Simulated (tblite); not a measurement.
**Frequency calculation of C2H6Br2Ge**

C2H6Br2Ge, computed with GFN2-xTB, R-SCC (tblite 0.8.0).

The geometry was optimised with GFN2-xTB.

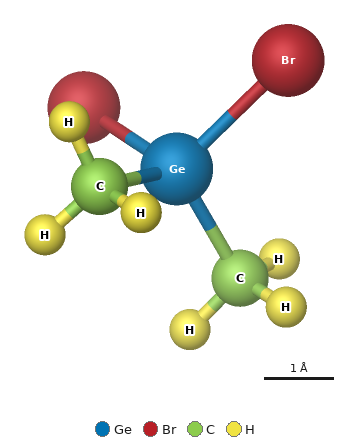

*The input geometry (ball-and-stick view, seen at a tilt). Sticks mark near contacts.*

Bond lengths as drawn: Br–Ge 2.33 Å, C–Ge 2.00 Å and C–H 1.09 Å.

**Summary**

| quantity | value |
| --- | --- |
| outcome | converged |
| total energy | −17.533441 hartree |
| basis functions | 41 |
| largest force | 0.001 eV/Å |
| HOMO | −11.53 eV |
| LUMO | −6.58 eV |
| zero-point energy | 0.072698 hartree |
| dipole moment | 6.25 D |
| wavenumbers, lowest and highest | 83 and 3027 cm⁻¹ |
| hardware | 1 thread of Intel Xeon @ 2.50GHz (Skylake/Cascade Lake), 189 GiB of memory available, shared host |
| wall time | 1.6 s |
| peak memory | 0.068 GiB |

**Notes**

Settings noted for this run: displacement. These settings are looser than, or depart from, a standard set-up, so the numbers are not reference values for this system.

**The input (xtb_job.py)**
```python
import json
import numpy as np
from tblite.interface import Calculator
from tblite.interface import symbols_to_numbers
from ase.data import atomic_masses

symbols = list(map(str, np.loadtxt("start.xyz", skiprows=2, usecols=0, dtype=str, ndmin=1)))
numbers = np.array(symbols_to_numbers(symbols))
positions = np.loadtxt("start.xyz", skiprows=2, usecols=(1, 2, 3), ndmin=2) / 0.52917721

xtb = Calculator("GFN2-xTB", numbers, positions, charge=0, uhf=0)
xtb.set("verbosity", 0)
xtb.set("accuracy", 1)
wfn = xtb.singlepoint()
h = 0.02  # bohr
n = positions.size
H, D = np.zeros((n, n)), np.zeros((n, 3))
for a in range(n):
    g, d = [], []
    for sign in (1, -1):
        x = positions.ravel().copy()
        x[a] += sign * h
        xtb.update(x.reshape(-1, 3))
        y = xtb.singlepoint()
        g.append(y.get('gradient').ravel())
        d.append(y.get('dipole'))
    H[a], D[a] = (g[0] - g[1]) / (2 * h), (d[0] - d[1]) / (2 * h)
mass = np.repeat(atomic_masses[numbers], 3)
H = (H + H.T) / 2 / np.sqrt(np.outer(mass, mass))
# project out translations and rotations
com = positions - atomic_masses[numbers] @ positions / atomic_masses[numbers].sum()
T = [np.tile(v, len(numbers)) for v in np.eye(3)] + [np.cross(com, v).ravel() for v in np.eye(3)]
U, sv, _ = np.linalg.svd((np.array(T) * np.sqrt(mass)).T)
Q = U[:, (sv > 1e-3 * sv.max()).sum():]
w, V = np.linalg.eigh(Q.T @ H @ Q)
freq = np.sign(w) * np.sqrt(np.abs(w)) * 5140.487
inten = (((Q @ V).T / np.sqrt(mass)) @ D) ** 2
inten = inten.sum(axis=1) * 974.88
print(f"E = {wfn.get('energy'):.8f} Eh, max gradient {np.abs(wfn.get('gradient')).max():.2e} Eh/bohr")
print("mode   frequency/cm^-1   IR/(km/mol)")
for i, (v, s) in enumerate(zip(freq, inten), 1):
    print(f"{i:4d} {v:14.2f} {s:14.3f}")
zpe = freq[freq > 0].sum() / 2 / 219474.63
print(f"imaginary modes: {(freq < -10).sum()}, zero-point energy {zpe:.6f} Eh = {zpe * 2625.4996:.4f} kJ/mol")
out = {k: np.asarray(wfn.get(k)).tolist() for k in ("energy", "gradient", "charges", "dipole", "orbital-energies", "orbital-occupations")}
out.update(symbols=symbols, positions=(positions * 0.529177210903).tolist(), frequencies=freq.tolist(), intensities=inten.tolist(), zpe=zpe)
json.dump(out, open("results.json", "w"))
```

**File start.xyz**
```
11
GeBr2Me2
Ge     0.493054     0.002490     0.343508
Br     0.548726     0.006038     2.672203
Br     2.696903     0.012128    -0.410893
C     -0.356967     1.711257    -0.246083
H     -1.378675     1.760876     0.119452
H     -0.363962     1.764653    -1.331005
H      0.197268     2.562408     0.143859
C     -0.342384    -1.715221    -0.241108
H     -0.351565    -1.770614    -1.325944
H     -1.362753    -1.773333     0.127016
H      0.220365    -2.560683     0.149015
```

Launch command:
```bash
python xtb_job.py
```

**Output**
```
E = -17.53344091 Eh, max gradient 2.35e-05 Eh/bohr
mode   frequency/cm^-1   IR/(km/mol)
   1          82.84          6.816
   2          86.54          0.002
   3          93.22          0.371
   4         115.06          0.000
   5         131.28         16.346
   6         134.31          8.266
   7         136.49          3.266
   8         245.11         14.464
   9         277.84         15.502
  10         515.00         25.496
  11         560.82         39.670
  12         737.89         27.982
  13         754.15          0.002
  14         778.77        273.356
  15         798.51        112.241
  16        1301.24         13.900
  17        1304.63          6.648
  18        1434.06          0.052
  19        1434.30          0.867
  20        1437.70          4.054
  21        1439.66          0.093
  22        3006.55         18.753
  23        3007.19          0.103
  24        3021.36          0.810
  25        3023.92          6.684
  26        3025.26          0.606
  27        3026.84         52.342
imaginary modes: 0, zero-point energy 0.072698 Eh = 190.8673 kJ/mol
```

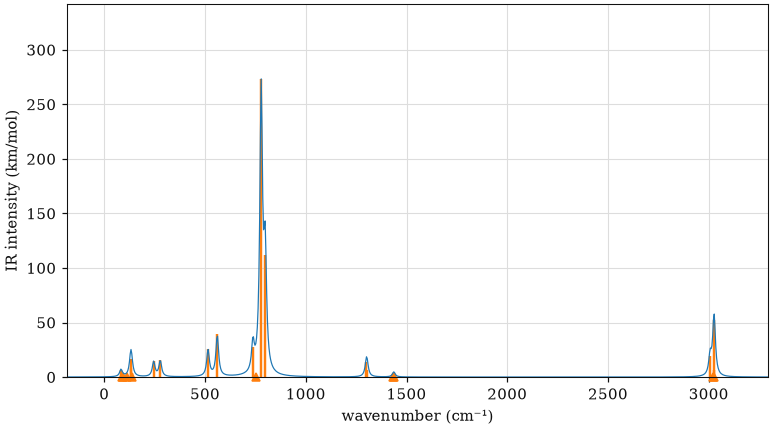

*Harmonic infrared spectrum, unscaled: sticks (degenerate modes added up, dark ones marked on the axis) with a Lorentzian envelope of 16 cm⁻¹ full width, scaled to the tallest stick.*

27 modes from 83 to 3027 cm⁻¹, none imaginary. The strongest line is at 779 cm⁻¹ (273 km/mol).

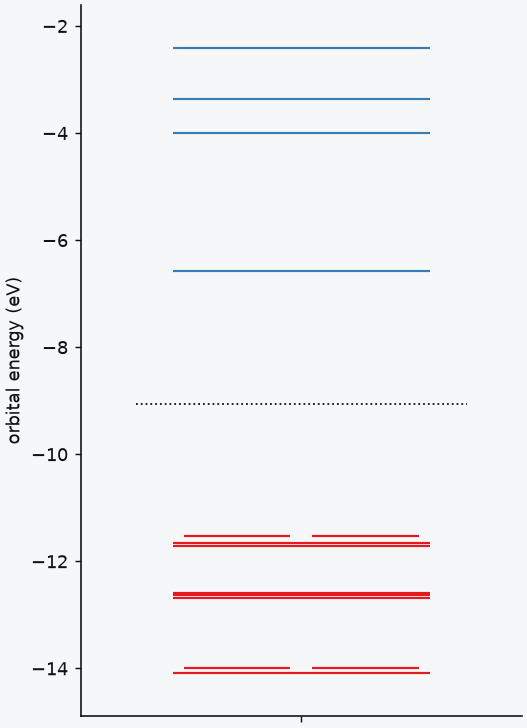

*Orbital energies near the frontier; the dotted line parts filled from empty levels, and levels within 0.02 eV of each other stand side by side.*

Highest filled −11.53 eV, lowest empty −6.58 eV, 4.95 eV apart.
